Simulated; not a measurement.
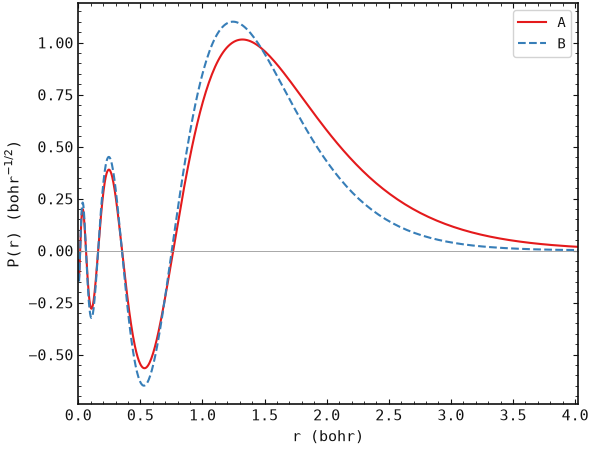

Two charge states of neptunium were computed: Np³⁺ in [Rn] 5f4 (5f5/2: 4); Np¹¹⁺ in [Xe] 4f14 5d10 6s2 6p2 (6p1/2: 2). Theory: Dirac Kohn-Sham, PBE, spin-unpolarised, spherical densities, finite nucleus (computed with the in-house radial solver).

The plot shows P(r) = r R(r) of the 6s orbital in both runs (large components where relativistic).

> Which curve belongs to which run?

A is Np³⁺ in [Rn] 5f4 (5f5/2: 4) (⟨r⟩ = 1.44 bohr, eigenvalue −72.3 eV); B is Np¹¹⁺ in [Xe] 4f14 5d10 6s2 6p2 (6p1/2: 2) (⟨r⟩ = 1.29 bohr, eigenvalue −195.2 eV). Fewer electrons screen less, so the orbital shrinks.

Run times: of two timed runs behind this, the shorter needed 0.24 s of wall time and the longer 0.25 s, on one thread (processor not recorded).
